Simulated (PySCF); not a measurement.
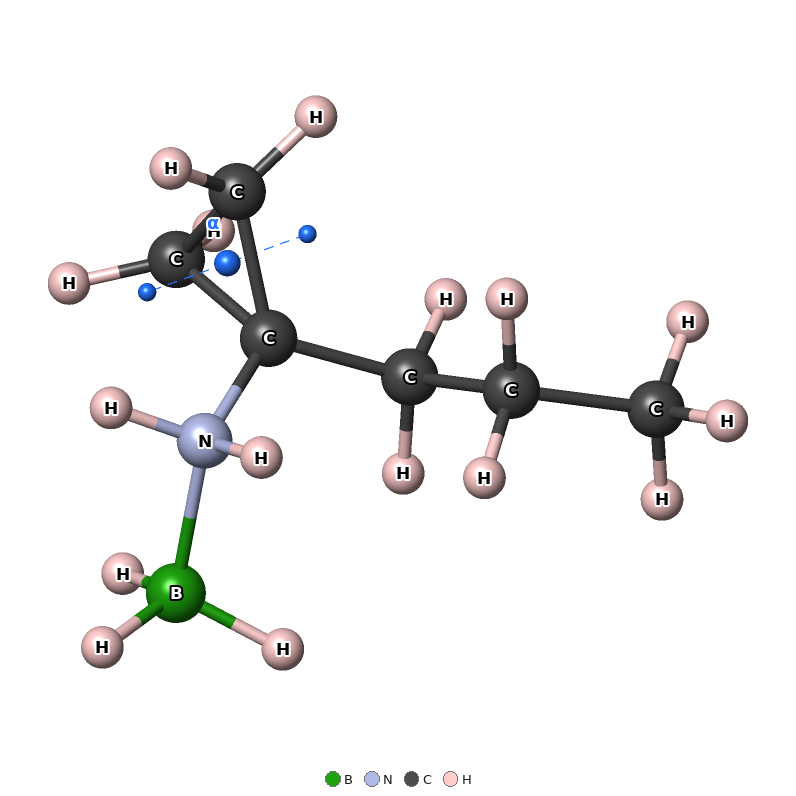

The small points mark where nucleus-independent chemical shifts (NICS) were computed: at the centre of each lettered ring and 1 Å above and below it. The geometry was computed by an optimisation with GFN2-xTB. No frequency run is at hand to confirm it as a minimum. Method: GIAO PBE0/pcSseg-1 NMR shielding, non-relativistic, gas phase (PySCF 2.14.0).

Give NICS(0), NICS(1) and the out-of-plane component NICS(1)zz for each ring (means of the two sides).

```json
{"ring": "α", "members": "C3", "NICS(0)": "−42.0", "NICS(1)": "−8.4", "NICS(1)zz": "−20.5"}
```

Values in ppm.

The geometry is semi-empirical. Around B such bond lengths and angles can be off by a tenth of an ångström or more and by several degrees, and values that hang on the shape move with them.

The PBE0/pcSseg-1 NMR shielding run behind this (24 atoms in its input) needed 81 s of wall time on one thread of Arm Neoverse N1, with a peak memory of 1 GiB. The host was shared, so the time is rough.
